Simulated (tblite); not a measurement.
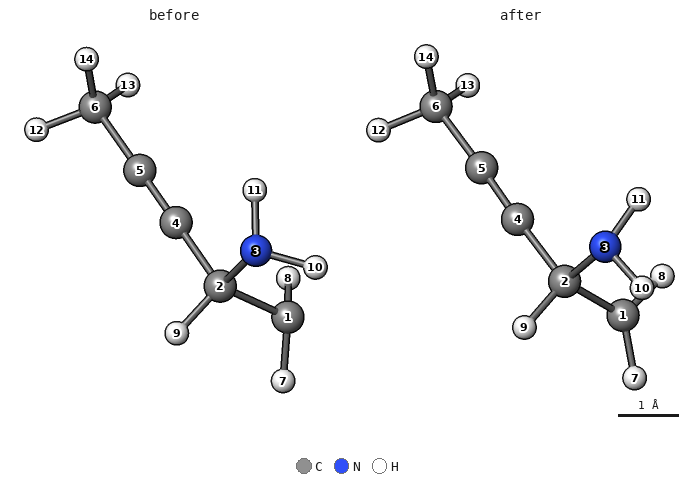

The structure of C5H8N (multiplicity 2) before (left) and after (right) a relaxation, at one scale.

The picture is a ball-and-stick view, seen from a free direction.

Method: GFN2-xTB geometry optimisation, gas phase (tblite 0.8.0). 

> Describe what moved and what it gained.

The largest move after the best rigid fit is that of H11, 0.68 Å. Largest moves by element: H 0.68 Å, C 0.25 Å, N 0.10 Å. Near-neighbour distances that change, for instance: C1–H8 1.121 → 1.074 Å, C1–C2 1.522 → 1.480 Å, C6–H13 1.118 → 1.090 Å, C2–N3 1.454 → 1.481 Å. Bond angles that change, for instance: C2–C1–H8 105.5° → 119.2°, C2–C1–H7 113.1° → 121.2°, N3–C2–H9 113.7° → 106.6°. Among other motions, groups turn about C2–N3 by about 40°. The energy falls by 59.0 kJ/mol in 67 geometry steps.

Timing: the GFN2-xTB geometry optimisation behind this (14 atoms in its input) took 0.29 s of wall time on one thread of Arm Neoverse V1, with a peak memory of 0.18 GiB. The host was shared, so the time is rough.
